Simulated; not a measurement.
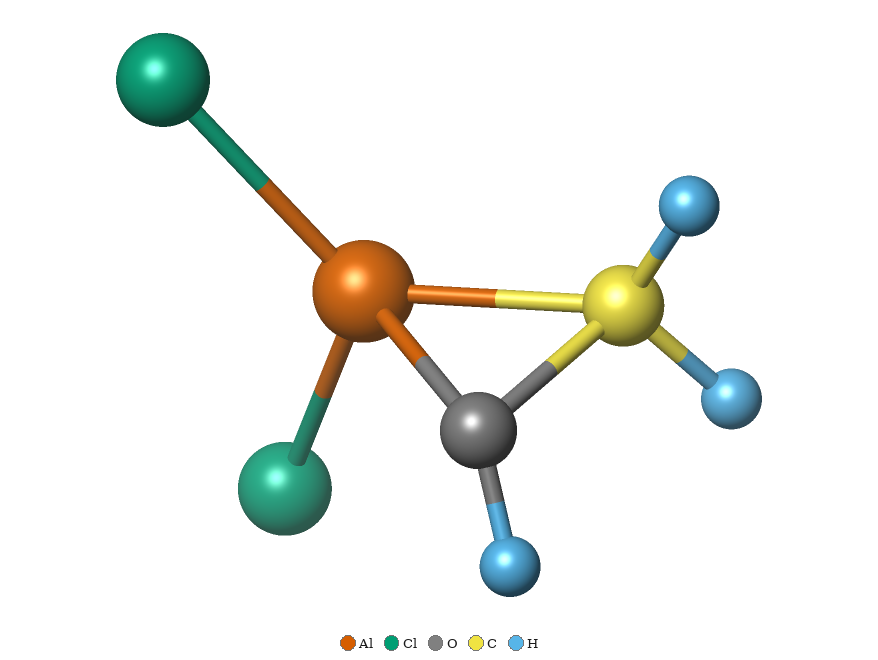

Rendered structure (ball-and-stick style). Every bond is drawn as one stick, whatever its order.

The computed structure is the end point of a PBE0-D4/def2-TZVP optimisation.

Count the atoms of each element.

Answer. CH3AlCl2O, 8 atoms: 1 carbon, 3 hydrogen, 1 aluminium, 2 chlorine and 1 oxygen.

How many sets of symmetry-equivalent atoms are there?

Answer. 8: 1 Al, 1 Cl, 1 O, 1 C, 1 H, 1 Cl, 1 H, 1 H.

How many bonds of each kind are drawn?

Answer. 2 Al–Cl, 2 C–H, 1 O–H, 1 C–Al, 1 C–O, 1 Al–O. Sticks follow a distance rule.

What is the point group of this geometry?

Answer. C1.

The parts below concern this one geometry. Atoms keep their numbers from picture to picture.

## Thermal motion

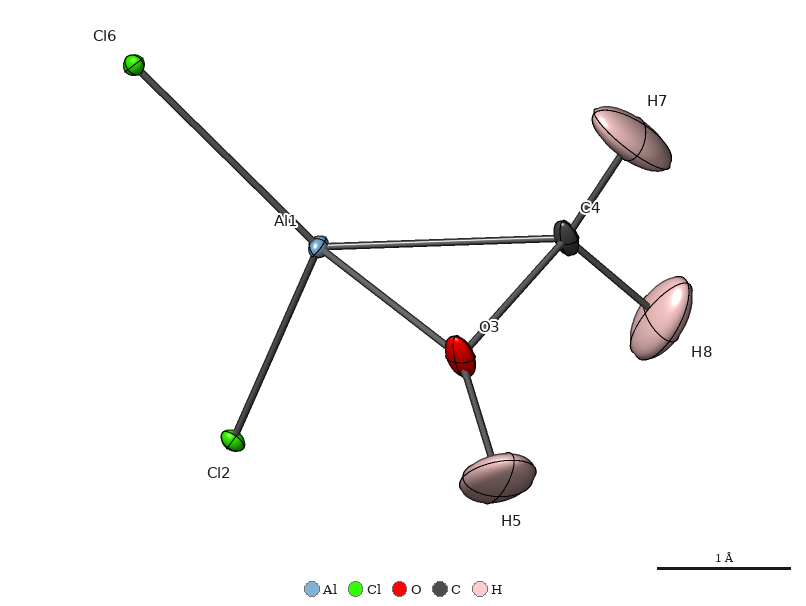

Displacement ellipsoids at the 50 % level, from the internal vibrations of the free molecule (harmonic, no overall translation or rotation; no half-axis is drawn under 0.075 Å). Vibrations computed with RKS PBE0-D4/def2-TZVP. Temperature: 298 K.

Which atom moves most?

Answer. H5, with U_eq = 0.0454 Å².

Does H5 move more along its bond or across it?

Answer. Across it: the root-mean-square amplitude is 0.127 Å along the bond and up to 0.312 Å across, since bending and torsion are softer than stretching.

Give the displacement parameters, one line for each set of equivalent atoms.

```tsv
atom	U_eq (Å²)	rms amplitudes (Å)
Al1	0.0032	0.048, 0.052, 0.068
Cl2	0.0026	0.027, 0.054, 0.064
O3	0.0074	0.032, 0.080, 0.122
C4	0.0056	0.042, 0.065, 0.104
H5	0.0454	0.093, 0.174, 0.312
Cl6	0.0025	0.028, 0.052, 0.063
H7	0.0316	0.096, 0.160, 0.245
H8	0.0319	0.095, 0.165, 0.243
```

## Dipole moment

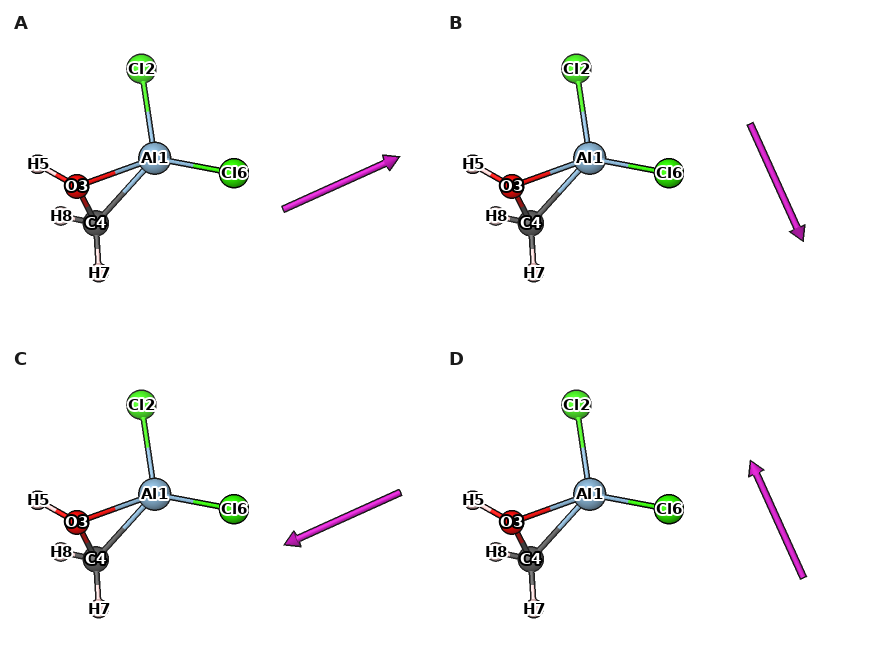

The same molecule four times, each with an arrow. Level of theory: RKS PBE0-D4/def2-TZVP.

Which arrow points along the dipole moment, from the negative to the positive end?

Answer. C. The dipole moment is 3.81 D; it points from the side of Cl6 to the side of H8 (the outermost atoms at the two ends).

## Charges

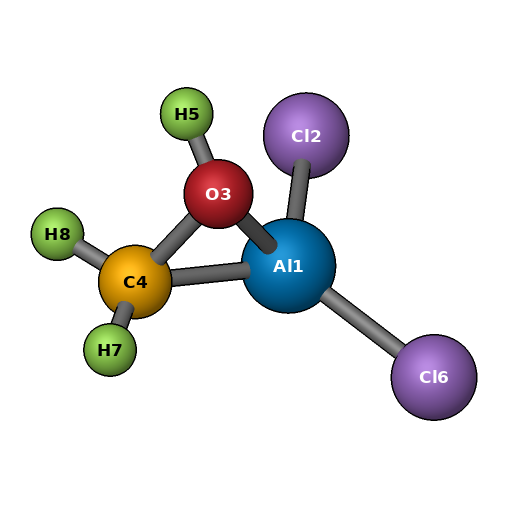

The questions are on Mulliken charges. Method: RKS PBE0-D4/def2-TZVP.

Which atom carries the highest charge (most positive or least negative)?

Answer. Al1 (0.57 e).

And the lowest?

Answer. C4 (−0.37 e).

Give the Mulliken charges atom by atom.

| atom | value (e) |
| --- | --- |
| Al1 | 0.57 |
| Cl2 | −0.27 |
| O3 | −0.32 |
| C4 | −0.37 |
| H5 | 0.34 |
| Cl6 | −0.26 |
| H7 | 0.15 |
| H8 | 0.16 |

## Vibrations

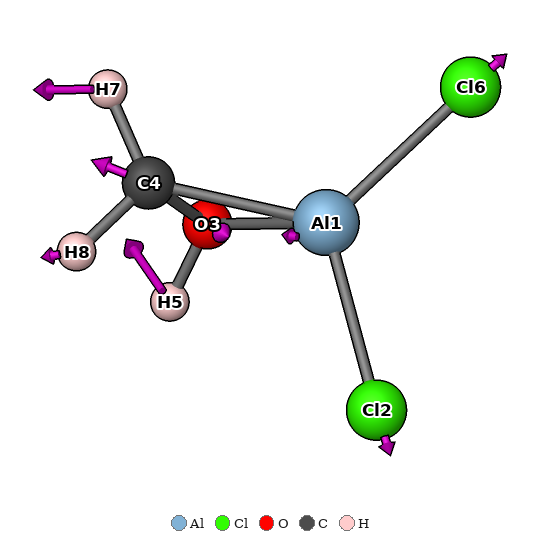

The arrows show one normal mode. Harmonic vibrations computed with RKS PBE0-D4/def2-TZVP at a stationary point of the same level.

At what wavenumber does it lie?

Answer. 427 cm⁻¹; it is mode 6 of 18 counted from the lowest.

Mulliken values depend strongly on the basis set and can even reverse the polarity of a bond.

Wall time of the runs with 8 atoms in the input: PBE0-D4/def2-TZVP, 2 min; PBE0-D4/def2-TZVP vibrational analysis, 2.1 min. They ran on 4 threads of Arm Neoverse V1. Launch command: `dft run in.yaml --threads 4 --pin off --events-out ev --progress --plain --max-ram 9574MiB`. This isn't a like-for-like benchmark. The hosts were shared, so the times are rough. The program was a development build.
